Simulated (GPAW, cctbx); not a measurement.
# Structure factors of MnPt₃ by PBE, LDA and RPBE

MnPt₃ in the cubic space group Pm3̄m; a = 3.931 Å. The same cell was run with PBE, LDA and RPBE in GPAW, and the bars show how far three structure factors of the conventional cell lie from those by PBE. The cell and the atoms were relaxed with PBE first. The run is spin-polarised and started ferromagnetic. Core electrons are frozen as in free atoms.

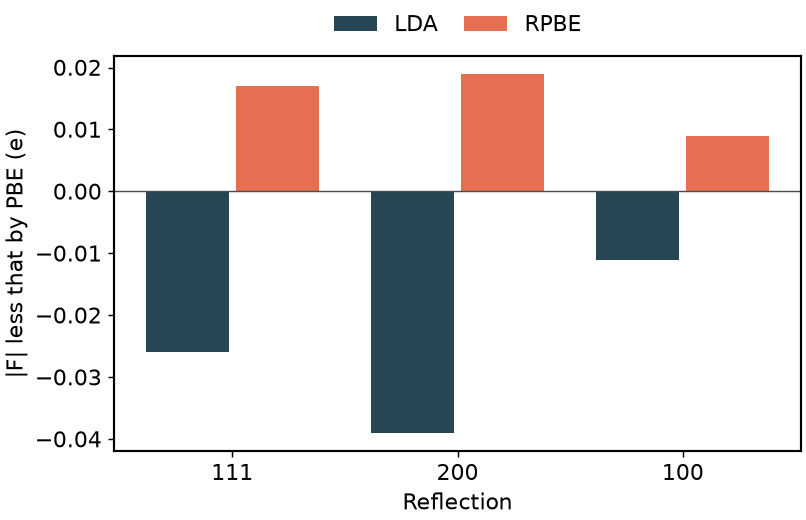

| functional | F(111) (e) | F(200) (e) | F(100) (e) |
| --- | --- | --- | --- |
| PBE | 211.569 | 202.512 | 50.293 |
| LDA | 211.543 | 202.473 | 50.282 |
| RPBE | 211.586 | 202.531 | 50.302 |

The largest difference is −0.039 e, by LDA on 200. For comparison, bonding itself changes |F| of 200 by −0.431 e with PBE, so the choice of functional is a small correction to it. The run says nothing on whether this crystal structure is the stable one.

Values given without a source come from calculations.

What the underlying runs cost (MnPt3), on shared hosts:

| program | run | level | atoms | k-mesh | cutoff | hardware | runs | wall time |
| --- | --- | --- | --- | --- | --- | --- | --- | --- |
| GPAW | SCF and density | PBE, spin-polarised | 4 | 6×6×6 | 450 eV | 4 MPI ranks of Arm Neoverse N1 | 1 | 33 s |
| cctbx | structure factors | – | – | – | – | 1 thread of Arm Neoverse N1 | 3 | 0.39 to 0.49 s each |
| GPAW | SCF and density | LDA, spin-polarised | 4 | 6×6×6 | 450 eV | 4 MPI ranks of Arm Neoverse N1 | 1 | 33 s |
| GPAW | SCF and density | RPBE, spin-polarised | 4 | 6×6×6 | 450 eV | 4 MPI ranks of Arm Neoverse N1 | 1 | 37 s |

Each time is that of one step. Some steps read the files of earlier runs, which need not all be listed here.
